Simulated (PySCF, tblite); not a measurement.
**C3H10B2N2O3: geometry, infrared bands and NMR shifts**

Aim: predict the infrared bands and NMR shifts of C3H10B2N2O3 (`C/C(=C/OB(N)N)B(O)O`).

Programs: tblite 0.8.0 and PySCF 2.14.0, with density-fitted response routines of our own. Each step states its level of theory. These are calculated values for one molecule in the gas phase, unless marked as measured. Atoms are numbered from 0 throughout.

### 1 The molecule as given

20 atoms, charge 0, multiplicity 1; geometry from: force field or distance geometry start.

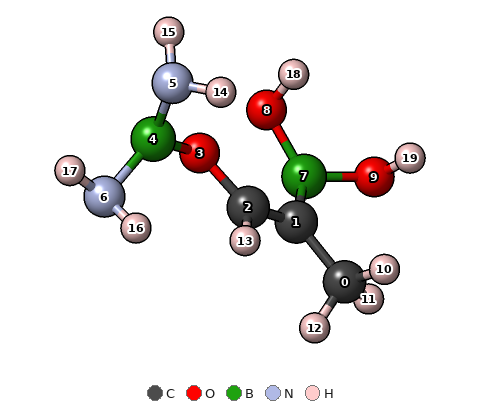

The starting geometry (carbon dark grey, oxygen red, boron green, nitrogen light blue, hydrogen pink), atoms numbered.

### 2 Geometry optimisation with GFN2-xTB

Job settings and geometry (Å):

```
{"job": {"kind": "relax", "xc": "GFN2-xTB", "basis": "xTB"}, "charge": 0, "multiplicity": 1}
C      2.034500    -1.613400    -0.624200
C      1.318600    -0.300800    -0.540300
C      0.013900    -0.324400    -0.520300
O     -0.780000     0.831200    -0.449800
B     -2.243600     0.617200    -0.294500
N     -2.884800     0.623700     1.091500
N     -3.033000    -0.169900    -1.357000
B      2.095200     1.061600    -0.438400
O      1.382200     2.288500    -0.072200
O      3.458000     0.957200     0.099100
H      2.027500    -2.177100     0.328900
H      3.065500    -1.421400    -0.984500
H      1.554900    -2.280700    -1.383900
H     -0.485100    -1.301200    -0.589900
H     -2.467700    -0.083900     1.715700
H     -2.894300     1.577200     1.530700
H     -2.858500    -1.166700    -1.138200
H     -4.040500     0.018600    -1.138000
H      1.280600     2.288400     0.911900
H      3.451500     0.586500     1.031100
```

Started as:

```sh
OMP_NUM_THREADS=1 python probes_run.py task.json out
```

This one command runs all jobs of the session in turn.

The log of the run:

```text
step      E/eV     max force
  0    -871.79387    3.359
  1    -872.43634    2.286
  2    -872.87327    1.461
  3    -872.99758    1.057
  4    -873.08916    0.805
  5    -873.16849    0.748
  6    -873.30663    1.312
  7    -873.47570    1.574
  8    -873.66170    1.249
  9    -873.91662    0.987
 10    -874.11750    1.071
 11    -874.28899    1.307
 12    -873.96441    3.329
 13    -874.45878    0.848
 14    -874.54012    0.705
 15    -874.74862    1.643
 16    -874.83591    0.679
 17    -874.91699    0.446
 18    -874.97464    0.445
 19    -874.99926    0.433
 20    -875.02771    0.296
 21    -875.04119    0.293
 22    -875.05407    0.271
 23    -875.06643    0.273
 24    -875.07526    0.238
 25    -875.08090    0.258
 26    -875.08641    0.236
 27    -875.09351    0.220
 28    -875.10174    0.226
 29    -875.10992    0.238
 30    -875.11753    0.238
 31    -875.12484    0.194
 32    -875.13180    0.177
 33    -875.13859    0.211
 34    -875.14623    0.201
 35    -875.15456    0.224
 36    -875.16293    0.192
 37    -875.17088    0.237
 38    -875.18312    0.299
 39    -875.20242    0.550
 40    -875.23674    0.813
 41    -875.26729    0.519
 42    -875.28763    1.249
 43    -875.32259    0.374
 44    -875.34425    0.380
 45    -875.38325    1.343
 46    -875.41058    0.428
 47    -875.43359    0.336
 48    -875.45737    1.223
 49    -875.47860    0.448
 50    -875.49360    0.283
 51    -875.51481    0.790
 52    -875.52675    0.310
 53    -875.53950    0.196
 54    -875.55288    0.265
 55    -875.56381    0.276
 56    -875.57665    0.277
 57    -875.58826    0.219
 58    -875.59405    0.231
 59    -875.59521    0.283
 60    -875.59810    0.237
 61    -875.60011    0.173
 62    -875.60374    0.144
 63    -875.60652    0.118
 64    -875.60902    0.113
 65    -875.61115    0.094
 66    -875.61268    0.083
 67    -875.61386    0.094
 68    -875.61486    0.128
 69    -875.61573    0.073
 70    -875.61649    0.077
 71    -875.61723    0.100
 72    -875.61767    0.087
 73    -875.61817    0.061
 74    -875.61872    0.038
 75    -875.61925    0.038
 76    -875.61957    0.032
 77    -875.61976    0.031
 78    -875.61993    0.030
 79    -875.62014    0.043
 80    -875.62040    0.042
 81    -875.62068    0.036
 82    -875.62093    0.033
 83    -875.62118    0.033
 84    -875.62142    0.052
 85    -875.62163    0.031
 86    -875.62183    0.031
 87    -875.62202    0.024
 88    -875.62222    0.028
 89    -875.62244    0.036
 90    -875.62268    0.038
 91    -875.62290    0.032
 92    -875.62313    0.029
 93    -875.62336    0.033
 94    -875.62357    0.033
 95    -875.62375    0.035
 96    -875.62389    0.032
 97    -875.62403    0.027
 98    -875.62418    0.029
 99    -875.62435    0.038
100    -875.62456    0.047
101    -875.62482    0.048
102    -875.62514    0.046
103    -875.62550    0.042
104    -875.62585    0.037
105    -875.62607    0.030
106    -875.62619    0.021
107    -875.62628    0.024
108    -875.62639    0.022
109    -875.62653    0.034
110    -875.62667    0.029
111    -875.62679    0.022
112    -875.62689    0.020
113    -875.62701    0.021
114    -875.62717    0.027
115    -875.62736    0.027
116    -875.62755    0.043
117    -875.62774    0.034
118    -875.62798    0.048
119    -875.62825    0.054
120    -875.62857    0.040
121    -875.62881    0.034
122    -875.62903    0.042
123    -875.62931    0.054
124    -875.62979    0.067
125    -875.63044    0.071
126    -875.63118    0.089
127    -875.63164    0.068
128    -875.63201    0.139
129    -875.63223    0.061
130    -875.63245    0.043
131    -875.63265    0.044
132    -875.63298    0.057
133    -875.63332    0.044
134    -875.63367    0.040
135    -875.63399    0.038
136    -875.63428    0.047
137    -875.63447    0.036
138    -875.63456    0.048
139    -875.63470    0.025
140    -875.63482    0.017
141    -875.63496    0.024
142    -875.63505    0.018
143    -875.63512    0.014
144    -875.63517    0.015
145    -875.63521    0.019
146    -875.63527    0.021
147    -875.63533    0.016
148    -875.63538    0.016
149    -875.63542    0.012
150    -875.63545    0.011
151    -875.63547    0.007
```

The steps of the relaxation: (not every step is listed)

```tsv
step	energy from step 0 (eV)	largest force (eV/Å)
0	0.0000	3.3590
1	-0.6425	2.2858
2	-1.0794	1.4613
3	-1.2037	1.0567
4	-1.2953	0.8046
5	-1.3746	0.7483
6	-1.5128	1.3117
7	-1.6818	1.5739
8	-1.8678	1.2491
21	-3.2473	0.2932
34	-3.3524	0.2007
47	-3.6397	0.3364
60	-3.8042	0.2370
73	-3.8243	0.0606
86	-3.8280	0.0307
99	-3.8305	0.0385
112	-3.8330	0.0205
125	-3.8366	0.0709
138	-3.8407	0.0478
146	-3.8414	0.0206
147	-3.8415	0.0164
148	-3.8415	0.0157
149	-3.8415	0.0124
150	-3.8416	0.0111
151	-3.8416	0.0071
```

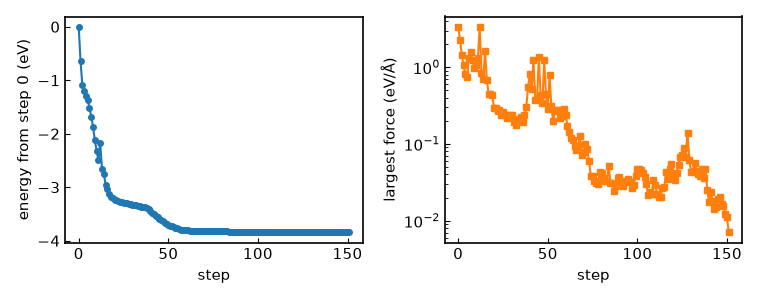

Energy and largest force along the relaxation.

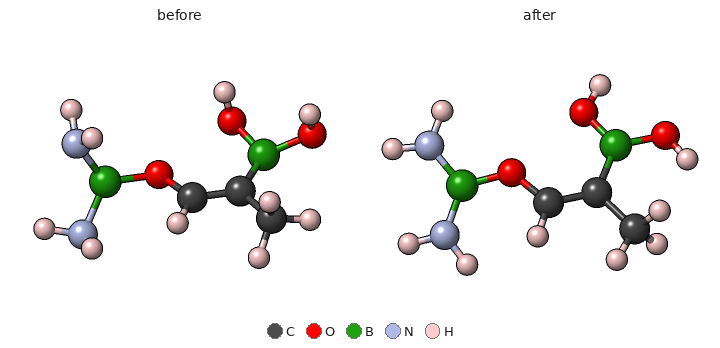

The geometry before (left) and after (right).

Close pairs (by a distance rule), those that changed most:

```tsv
bond	before (Å)	after (Å)	change (Å)
B4–N6	1.540	1.415	-0.125
B4–N5	1.527	1.408	-0.119
B7–O8	1.466	1.350	-0.116
O3–B4	1.487	1.380	-0.107
B7–O9	1.469	1.372	-0.096
C2–O3	1.404	1.335	-0.068
O9–H19	1.003	0.955	-0.048
N5–H15	1.050	1.002	-0.048
```

The next job starts from the end point, and lists it.

### 3 Harmonic vibrations with GFN2-xTB

Job settings and geometry (Å):

```
{"job": {"kind": "ir", "xc": "GFN2-xTB", "basis": "xTB"}, "charge": 0, "multiplicity": 1}
C      2.142574    -1.495475    -0.859330
C      1.270296    -0.405082    -0.283286
C     -0.055290    -0.603909    -0.251477
O     -0.926027     0.263557     0.270434
B     -2.291560     0.258849     0.070739
N     -3.023657     1.117588     0.913147
N     -2.939894    -0.541645    -0.898915
B      1.964065     0.905549     0.241063
O      1.238134     1.939911     0.715985
O      3.327640     1.059342     0.230342
H      2.863611    -1.842705    -0.118378
H      2.696302    -1.128539    -1.724518
H      1.544940    -2.348015    -1.174484
H     -0.476918    -1.534909    -0.638042
H     -4.008060     1.287679     0.840363
H     -2.549188     1.697599     1.578656
H     -2.450826    -1.100359    -1.572771
H     -3.929136    -0.507588    -1.054981
H      1.780696     2.676299     1.002125
H      3.817149     0.312529    -0.109102
```

The log of the run:

```text
mode    cm-1     km/mol
  1      23.8      0.67
  2      30.8      2.50
  3      68.3      1.94
  4      88.7      0.91
  5     159.3      0.55
  6     167.2      0.63
  7     239.8      6.95
  8     255.5      0.70
  9     275.3      1.87
 10     285.2      0.86
 11     309.8      6.68
 12     354.0    347.59
 13     356.9     13.26
 14     393.8     20.61
 15     411.3     36.67
 16     463.4     16.55
 17     474.2     22.97
 18     519.9     68.41
 19     535.1     65.28
 20     541.4      3.49
 21     580.8      4.35
 22     628.5    362.22
 23     684.4      4.59
 24     798.7      7.03
 25     836.9      2.12
 26     859.5     13.89
 27     877.6      3.43
 28     946.0     61.94
 29     963.3    194.01
 30    1014.3      1.82
 31    1031.1      2.73
 32    1135.8    144.04
 33    1195.4    150.99
 34    1225.7    833.94
 35    1261.2    502.06
 36    1308.0    320.02
 37    1356.8     18.67
 38    1372.6    419.57
 39    1399.7      0.78
 40    1495.4      3.61
 41    1502.5      6.07
 42    1515.6    200.90
 43    1530.1    143.21
 44    1662.6    289.66
 45    2912.6     94.19
 46    2978.5     46.71
 47    2992.9     44.96
 48    3025.7     44.27
 49    3538.0      2.09
 50    3543.4      4.56
 51    3579.4      0.50
 52    3591.5      1.53
 53    3605.3     12.70
 54    3657.1     18.67
```

The strongest bands and the atoms that carry them (share of the mass-weighted mode):

```tsv
cm⁻¹	km/mol	atoms
354	347.6	H14 46 %, H16 22 %
628	362.2	B7 37 %, H18 35 %
1226	833.9	B7 42 %, B4 13 %, C1 10 %
1261	502.1	B4 30 %, B7 30 %, O3 14 %
1308	320.0	H13 36 %, B7 22 %, O3 14 %, B4 10 %
1373	419.6	B4 42 %, H13 13 %
1516	200.9	H14 37 %, H15 37 %, N5 18 %
1663	289.7	C2 48 %, C1 46 %
```

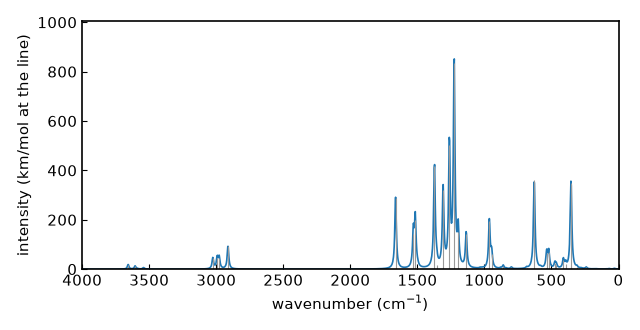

The infrared spectrum from these modes, unscaled. Lines are broadened to a width of 14 cm⁻¹ (Lorentzian).

### 4 NMR shieldings: PBE0/pcSseg-1

Settings changed since step 3:

```diff
@@ -1,2 +1,2 @@
-{"job": {"kind": "ir", "xc": "GFN2-xTB", "basis": "xTB"}, "charge": 0, "multiplicity": 1}
+{"job": {"kind": "nmr", "xc": "PBE0", "basis": "pcSseg-1"}, "charge": 0, "multiplicity": 1}
 C      2.142574    -1.495475    -0.859330
```

Level: GIAO PBE0/pcSseg-1 NMR shielding, non-relativistic, gas phase.

The log of the run:

```text
coarse grid: 17016 points
cycle   1  E = -504.5096752819  dE =  1.574e+00  |g| = 1.109e+00  |ddm| = 3.918e+00
cycle   2  E = -504.3319675858  dE =  1.777e-01  |g| = 1.504e+00  |ddm| = 1.824e+00
cycle   3  E = -504.7401845696  dE = -4.082e-01  |g| = 1.361e-01  |ddm| = 1.141e+00
cycle   4  E = -504.7433441078  dE = -3.160e-03  |g| = 5.864e-02  |ddm| = 1.354e-01
cycle   5  E = -504.7439616942  dE = -6.176e-04  |g| = 2.213e-02  |ddm| = 5.609e-02
cycle   6  E = -504.7440730267  dE = -1.113e-04  |g| = 4.778e-03  |ddm| = 2.294e-02
cycle   7  E = -504.7440780397  dE = -5.013e-06  |g| = 1.340e-03  |ddm| = 4.302e-03
final grid: 165368 points
cycle   8  E = -504.8231443123  dE = -5.136e-05  |g| = 1.354e-02  |ddm| = 3.299e-02
cycle   9  E = -504.8231094966  dE =  3.482e-05  |g| = 1.938e-02  |ddm| = 2.004e-02
cycle  10  E = -504.8231792840  dE = -6.979e-05  |g| = 1.988e-03  |ddm| = 1.251e-02
cycle  11  E = -504.8231801012  dE = -8.172e-07  |g| = 3.813e-04  |ddm| = 1.869e-03
cycle  12  E = -504.8231801264  dE = -2.513e-08  |g| = 1.906e-04  |ddm| = 4.477e-04
cycle  13  E = -504.8231801349  dE = -8.506e-09  |g| = 4.211e-05  |ddm| = 1.833e-04
cycle  14  E = -504.8231801353  dE = -3.778e-10  |g| = 1.145e-05  |ddm| = 3.927e-05
converged SCF energy = -504.8231801353

GIAO shielding tensors (ppm)
atom      isotropic    diamagn.    paramagn.     s11        s22        s33       span
  0 C      167.976     247.763     -79.787    157.591    158.497    187.839     30.249
  1 C       77.744     263.990    -186.246    -23.900     90.365    166.767    190.667
  2 C       27.846     254.364    -226.518    -77.857     70.520     90.874    168.731
  3 O      160.374     399.462    -239.088     76.381     99.656    305.086    228.705
  4 B       80.393     194.864    -114.472     56.643     86.984     97.551     40.907
  5 N      218.552     317.366     -98.814    188.359    204.942    262.357     73.997
  6 N      226.356     318.167     -91.811    198.704    222.652    257.712     59.008
  7 B       74.991     196.116    -121.125     64.345     68.992     91.635     27.289
  8 O      219.921     388.609    -168.688    124.458    256.902    278.403    153.945
  9 O      220.138     386.270    -166.132    118.999    261.686    279.730    160.730
 10 H       30.036      30.246      -0.210     26.073     28.119     35.917      9.844
 11 H       30.020      30.233      -0.213     26.295     27.862     35.903      9.609
 12 H       30.178      30.931      -0.753     26.190     29.430     34.913      8.723
 13 H       24.581      35.525     -10.944     20.754     22.545     30.445      9.692
 14 H       30.149      29.661       0.488     23.557     27.452     39.437     15.880
 15 H       29.669      32.840      -3.171     22.727     27.685     38.596     15.869
 16 H       29.991      33.726      -3.735     22.626     28.344     39.004     16.378
 17 H       30.123      29.885       0.237     23.511     27.311     39.546     16.035
 18 H       27.610      30.287      -2.677     21.294     24.266     37.270     15.976
 19 H       27.780      31.927      -4.147     20.210     26.707     36.422     16.213
```

Run time: 38 s. Hardware: 1 thread of Arm Neoverse V2, shared host; peak memory 1 GiB.

The references, computed at this level on geometries of the same kind, shield at (ppm): ¹H TMS 31.72, ¹³C TMS 186.9, ¹⁵N NH3 267.7, ¹⁷O H2O 336.1, ¹¹B BF3·OEt2 100.1. Their shielding less the atom's gives the shift. The references are single molecules in the gas phase, so shifts against H2O, NH3, PH3, H3PO4 or CFCl3 are not on the usual liquid scales and can be off by tens of ppm. Atoms listed in one row are averaged.

```tsv
atoms	environment	σ (ppm)	δ (ppm)	δ scaled to CDCl3
C2	alkene carbon bearing oxygen	27.8	159.1	153.3
C1	β carbon of an enol-ether or enamine type C=C	77.7	109.2	104.6
C0	allylic methyl carbon	168.0	18.9	16.6
H13	hydrogen on an alkene carbon bearing oxygen	24.58	7.14	6.83
H18, H19	hydrogen on an oxygen bonded to B	27.69	4.02	–
H14, H15, H16, H17	hydrogen on a nitrogen bonded to B	29.98	1.73	–
H10, H11, H12	hydrogen on an allylic methyl carbon	30.08	1.64	1.65
O3	oxygen bonded to C, B	160.4	175.7	–
O8, O9	oxygen bonded to B, H	220.0	116.0	–
B7	boron bonded to C, 2 O	75.0	25.1	–
B4	boron bonded to 2 N, O	80.4	19.7	–
N5, N6	nitrogen bonded to B, 2 H	222.5	45.3	–
```

The scaled column applies a straight-line fit of computed shieldings to shifts measured in CDCl3 (root-mean-square error 0.16 ppm for H, 1.9 ppm for C).

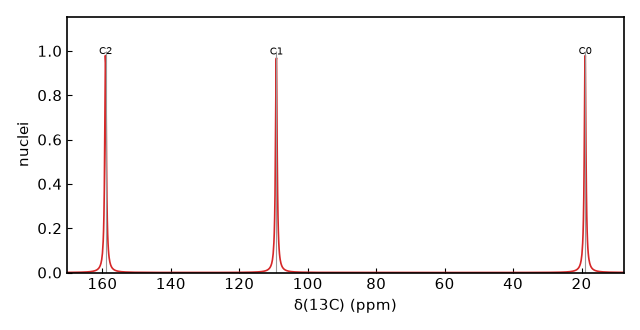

¹³C lines at the computed shifts, without couplings. Lines are broadened to a width of 0.56 ppm (Lorentzian).

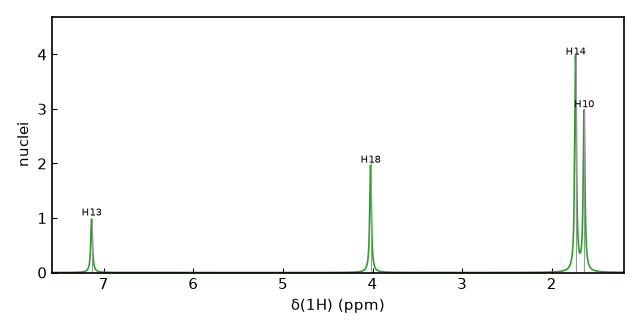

¹H lines at the computed shifts, without couplings. Lines are broadened to a width of 0.02 ppm (Lorentzian).

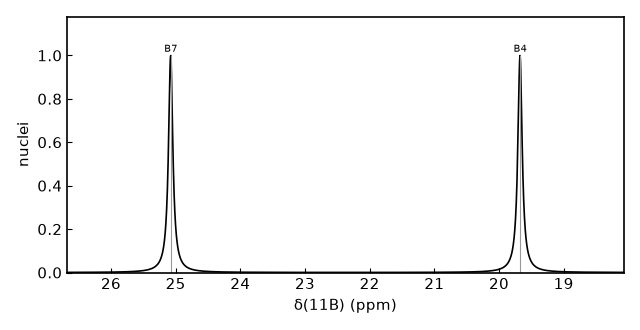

¹¹B lines at the computed shifts, without couplings. Lines are broadened to a width of 0.08 ppm (Lorentzian).

Charges from the same density, by scheme (e):

```tsv
atoms	Mulliken	IAO	Hirshfeld	ESP fit
C0	-0.23	-0.41	-0.12	-0.53
C1	-0.52	-0.22	-0.12	-0.13
C2	0.21	0.10	0.04	0.00
O3	-0.44	-0.35	-0.14	-0.34
B4	0.56	0.44	0.22	0.91
N5, N6	-0.50	-0.62	-0.28	-1.14
B7	0.61	0.48	0.22	0.71
O8, O9	-0.41	-0.55	-0.27	-0.75
```

ESP fit charges:

C0 -0.53; C1 -0.13; C2 0.00; O3 -0.34; B4 0.91; N5 -1.15; N6 -1.14; B7 0.71; O8 -0.74; O9 -0.75; H10 0.14; H11 0.13; H12 0.15; H13 0.14; H14 0.43; H15 0.42; H16 0.40; H17 0.44; H18 0.47; H19 0.45

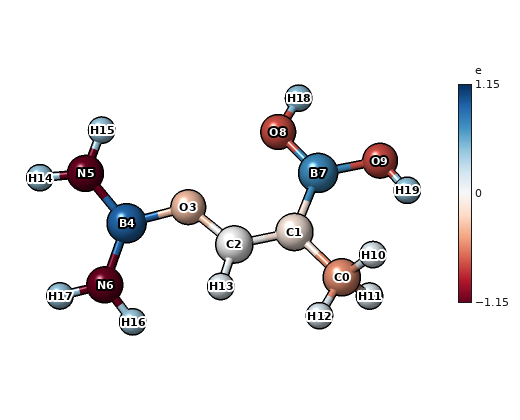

ESP fit charges, as colours on the atoms.

Mayer bond orders: C0–C1 1.07, C1–C2 1.83, C2–O3 1.04, O3–B4 1.01, B4–N5 1.22, B4–N6 1.17, C1–B7 0.88, B7–O8 1.25, B7–O9 1.18.

### 5 What came out

```
                                                               quantity                       value
                              strongest single infrared mode (GFN2-xTB)       1226 cm⁻¹, 834 km/mol
                                           zero-point energy (GFN2-xTB)               95.2 kcal/mol
                                 ¹³C shifts against TMS (PBE0/pcSseg-1)      159.1, 109.2, 18.9 ppm
 ¹H shifts against TMS (PBE0/pcSseg-1, means over atoms taken as alike)  7.14, 4.02, 1.73, 1.64 ppm
¹⁷O shifts against H2O (PBE0/pcSseg-1, means over atoms taken as alike)            175.7, 116.0 ppm
                            ¹¹B shifts against BF3·OEt2 (PBE0/pcSseg-1)              25.1, 19.7 ppm
¹⁵N shifts against NH3 (PBE0/pcSseg-1, means over atoms taken as alike)                    45.3 ppm
```

**Reading.** Over 151 steps the energy fell by 3.842 eV; of the close pairs, B4–N6 changed most, 1.540 to 1.415 Å. No mode is imaginary among the 54: a minimum at this level. The strongest single mode, at 1226 cm⁻¹, has its largest shares on B7, B4 and C1 (the list is cut at 3 atoms). Unscaled tight-binding wavenumbers are off by several per cent, some by more. Its intensities can rank the bands wrongly. At PBE0/pcSseg-1: The widest tensor belongs to O3: span 229 ppm, with a paramagnetic part of -239 ppm.
